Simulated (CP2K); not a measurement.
**CH4MoO3 (Mo(CH)(OH)3): GFN0-xTB**

Aim: the energy change on altering one bond length of CH4MoO3 (Mo(CH)(OH)3) at GFN0-xTB, from 2 runs. 

Program for the calculation: CP2K 2026.2.

3 further runs of the same task are left out: 3 set aside as unsound or not needed.

### 1 Starting point

CH4MoO3: 9 atoms, total charge 0, spin state singlet. As SMILES, `[CH]#[Mo]([OH])([OH])[OH]`. The shape comes from GFN2-xTB, which is rough for such elements, and wasn't checked as a minimum. This is one conformer, not always the lowest.

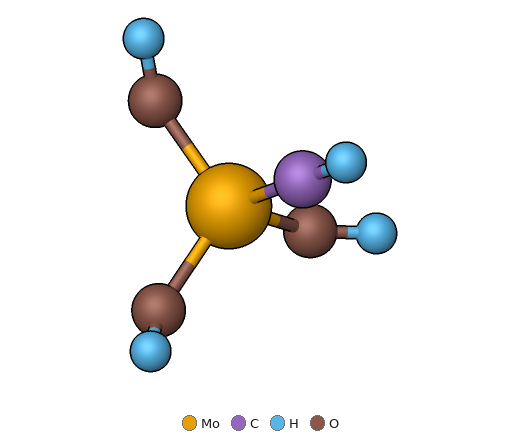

The structure, seen from a chosen angle (molybdenum amber, carbon purple, hydrogen blue, oxygen brown).

### 2 Energy and gradient at GFN0-xTB

The input, run.inp:

```
&GLOBAL
 PROJECT run
 RUN_TYPE ENERGY_FORCE
 PRINT_LEVEL MEDIUM
&END GLOBAL
&FORCE_EVAL
 METHOD QUICKSTEP
 &DFT
  CHARGE 0
  MULTIPLICITY 1
  # Quickstep
  &QS
   METHOD XTB
   EPS_DEFAULT 1.0E-10
   &XTB
    GFN_TYPE 0
    CHECK_ATOMIC_CHARGES F
   &END XTB
  &END QS
  # isolated system
  &POISSON
   PERIODIC NONE
   POISSON_SOLVER ANALYTIC
  &END POISSON
  &SCF
   SCF_GUESS ATOMIC
   EPS_SCF 1.0E-07
   MAX_SCF 150
   ADDED_MOS 4
   &DIAGONALIZATION
    ALGORITHM STANDARD
   &END DIAGONALIZATION
   &MIXING
    METHOD DIRECT_P_MIXING
    ALPHA 0.4
   &END MIXING
   &SMEAR ON
    METHOD FERMI_DIRAC
    ELECTRONIC_TEMPERATURE [K] 300
   &END SMEAR
  &END SCF
  # extra output
  &PRINT
   &MOMENTS
    PERIODIC F
    REFERENCE COM
    MAX_MOMENT 1
   &END MOMENTS
   &MO ON
    ENERGIES T
    OCCUPATION_NUMBERS T
    NDIGITS 6
    &EACH
     QS_SCF 0
    &END EACH
    ADD_LAST NUMERIC
   &END MO
   &HIRSHFELD OFF
   &END HIRSHFELD
  &END PRINT
 &END DFT
 &SUBSYS
  # box in angstrom
  &CELL
   ABC [angstrom] 14.4 14.5 13.4
   PERIODIC NONE
  &END CELL
  &COORD
   Mo    -0.001810    -0.001490    -0.308340
   C      0.005980     0.003350     1.501440
   H      0.027580     0.007070     2.572180
   O      1.720350     0.435460    -0.845910
   H      2.588910     0.654870    -0.494380
   O     -1.256140     1.283030    -0.805350
   H     -1.859230     1.913250    -0.399350
   O     -0.495130    -1.724770    -0.807000
   H     -0.730510    -2.570770    -0.413280
  &END COORD
  &TOPOLOGY
   &CENTER_COORDINATES
   &END CENTER_COORDINATES
  &END TOPOLOGY
 &END SUBSYS
 &PRINT
  &FORCES ON
  &END FORCES
 &END PRINT
&END FORCE_EVAL
```

Command:

```
$ OMP_NUM_THREADS=1 cp2k.psmp -i run.inp -o run.out
```

The log of the run:

```text
CP2K| version string:                                       CP2K version 2026.2
[...]
 GLOBAL| Method name                                                        CP2K
[...]
 GLOBAL| Run type                                                   ENERGY_FORCE
[...]
                             - Atoms:                                          9
[...]
                             - Spherical basis functions:                     33
[...]
 Number of electrons:                                                         32
[...]
  Fermi energy:                                                -0.27106953670367
[...]
 TB_DIPOLE| Moment [Debye]          0.10386160      -0.03191122      -7.99982290
 TB_DIPOLE| Derivative [a.u.]       0.00000000       0.00000000       0.00000000
[...]
 ENERGY| Total FORCE_EVAL ( QS ) energy [hartree]            -16.448785143871234
 FORCES| Atomic forces [hartree/bohr]
 FORCES|   Atom     x               y               z               |f|
 FORCES|      1  2.29918196E-04 -1.32897521E-04 -2.44151113E-02   2.44165556E-02
 FORCES|      2  6.92691631E-04  4.35343122E-05 -9.55067712E-03   9.57586291E-03
 FORCES|      3 -1.13300112E-04  1.47693146E-05  1.14651931E-02   1.14657624E-02
 FORCES|      4 -2.56767053E-02 -6.56739188E-03  1.65589655E-02   3.12509707E-02
 FORCES|      5 -9.95514540E-03 -2.49613492E-03 -8.06541606E-03   1.30532197E-02
 FORCES|      6  1.85320423E-02 -1.87273456E-02  1.54291696E-02   3.05321034E-02
 FORCES|      7  6.37923676E-03 -6.80997523E-03 -8.51673744E-03   1.26334968E-02
 FORCES|      8  7.38468697E-03  2.53022163E-02  1.55621028E-02   3.06090639E-02
 FORCES|      9  2.52657499E-03  9.37322521E-03 -8.46748901E-03   1.28817430E-02
 FORCES| Sum    -1.90819582E-17  9.54097912E-17  2.81025203E-16
 FORCES| Total atomic force                                       2.97392525E-16
[...]
```

It took 0.44 s on 1 thread of Arm Neoverse N1, shared host; peak memory 0.14 GiB.

### 3 The distorted shape at the same level

The input, job.inp:

```
&GLOBAL
  PROJECT job
  RUN_TYPE ENERGY_FORCE
  PRINT_LEVEL MEDIUM
&END GLOBAL

&FORCE_EVAL
  METHOD QUICKSTEP
  &DFT
    &QS
      METHOD XTB
      EPS_DEFAULT 1.0E-10
      &XTB
        GFN_TYPE 0
        CHECK_ATOMIC_CHARGES F
      &END XTB
    &END QS
    &POISSON
      PERIODIC NONE
      POISSON_SOLVER ANALYTIC
    &END POISSON
    &SCF
      SCF_GUESS ATOMIC
      EPS_SCF 1.0E-07
      MAX_SCF 150
      ADDED_MOS 4
      &DIAGONALIZATION
        ALGORITHM STANDARD
      &END DIAGONALIZATION
      &MIXING
        METHOD DIRECT_P_MIXING
        ALPHA 0.4
      &END MIXING
      &SMEAR ON
        METHOD FERMI_DIRAC
        ELECTRONIC_TEMPERATURE [K] 300
      &END SMEAR
    &END SCF
    &PRINT
      &MOMENTS
        PERIODIC F
        REFERENCE COM
        MAX_MOMENT 1
      &END MOMENTS
      &MO ON
        ENERGIES T
        OCCUPATION_NUMBERS T
        NDIGITS 6
        &EACH
          QS_SCF 0
        &END EACH
        ADD_LAST NUMERIC
      &END MO
      &HIRSHFELD OFF
      &END HIRSHFELD
    &END PRINT
  &END DFT
  &SUBSYS
    &CELL
      ABC 14.4 14.7 13.4
      PERIODIC NONE
    &END CELL
    &COORD
      Mo     0.045258     0.167683    -0.387071
      C      0.053048     0.172523     1.422709
      H      0.074648     0.176243     2.493449
      O      1.767418     0.604633    -0.924641
      H      2.635978     0.824043    -0.573111
      O     -1.209072     1.452203    -0.884081
      H     -1.812162     2.082423    -0.478081
      O     -0.448062    -1.555597    -0.885731
      H     -0.730510    -2.570770    -0.413280
    &END COORD
    &TOPOLOGY
      &CENTER_COORDINATES
      &END CENTER_COORDINATES
    &END TOPOLOGY
  &END SUBSYS
  &PRINT
    &FORCES ON
    &END FORCES
  &END PRINT
&END FORCE_EVAL
```

Command:

```
$ OMP_NUM_THREADS=1 cp2k.psmp job.inp > job.out
```

The log of the run:

```text
CP2K| version string:                                       CP2K version 2026.2
[...]
 GLOBAL| Method name                                                        CP2K
[...]
 GLOBAL| Run type                                                   ENERGY_FORCE
[...]
                             - Atoms:                                          9
[...]
                             - Spherical basis functions:                     33
[...]
 Number of electrons:                                                         32
[...]
  Fermi energy:                                                -0.27383230635874
[...]
 TB_DIPOLE| Moment [Debye]          0.11532108       0.00736590      -7.93215260
 TB_DIPOLE| Derivative [a.u.]       0.00000000       0.00000000       0.00000000
[...]
 ENERGY| Total FORCE_EVAL ( QS ) energy [hartree]            -16.430337232867970
 FORCES| Atomic forces [hartree/bohr]
 FORCES|   Atom     x               y               z               |f|
 FORCES|      1  3.02260658E-04  8.91863476E-05 -2.30495306E-02   2.30516849E-02
 FORCES|      2  7.70477626E-04  3.30296242E-04 -9.64004366E-03   9.67642357E-03
 FORCES|      3 -8.64923053E-05  9.71376250E-05  1.15809297E-02   1.15816600E-02
 FORCES|      4 -2.56776678E-02 -6.51178767E-03  1.65123594E-02   3.12154452E-02
 FORCES|      5 -9.85457197E-03 -2.50917642E-03 -8.04656843E-03   1.29674908E-02
 FORCES|      6  1.85616804E-02 -1.86808614E-02  1.53818219E-02   3.04977213E-02
 FORCES|      7  6.28791502E-03 -6.76897472E-03 -8.49262822E-03   1.25491684E-02
 FORCES|      8 -5.02951542E-03 -1.91757219E-02  3.26921245E-02   3.82332230E-02
 FORCES|      9  1.47259138E-02  5.31299019E-02 -2.69384646E-02   6.13622024E-02
 FORCES| Sum    -3.29597460E-17  1.24900090E-16  4.78783679E-16
 FORCES| Total atomic force                                       4.95903407E-16
[...]
```

It took 0.46 s on 1 thread of Arm Neoverse N1, shared host; peak memory 0.14 GiB.

### 4 What came out

Level: GFN0-xTB.

| quantity | value |
| --- | --- |
| first shape: total energy | -16.44879 Eh |
| first shape: dipole moment (from atomic charges alone) | 8.00 D |
| first shape: HOMO energy | -10.83 eV |
| first shape: LUMO energy | -6.49 eV |
| first shape: HOMO–LUMO gap | 4.34 eV |
| first shape: dispersion energy | -5.34 kJ/mol |
| first shape: largest force on an atom | 1.607 eV/Å |
| distorted shape: total energy | -16.43034 Eh |
| distorted shape: dipole moment (from atomic charges alone) | 7.93 D |
| distorted shape: HOMO energy | -10.83 eV |
| distorted shape: LUMO energy | -6.57 eV |
| distorted shape: HOMO–LUMO gap | 4.26 eV |
| distorted shape: dispersion energy | -5.32 kJ/mol |
| distorted shape: largest force on an atom | 3.155 eV/Å |
| energy change with the O8–H9 bond stretched from 0.962 to 1.155 Å | 0.502 eV |

What this shows: With the O8–H9 bond stretched from 0.962 to 1.155 Å the energy rises by 0.50 eV (11.6 kcal/mol). The first shape isn't relaxed at this level, so the change isn't measured from a minimum. The largest force (first shape) is 1.61 eV/Å: the shape isn't a stationary point for this species at this level. The dipole (first shape) comes from point charges on the atoms alone, without atomic dipoles, so it is partial. The dipole (distorted shape) comes from point charges on the atoms alone, without atomic dipoles, so it is partial.
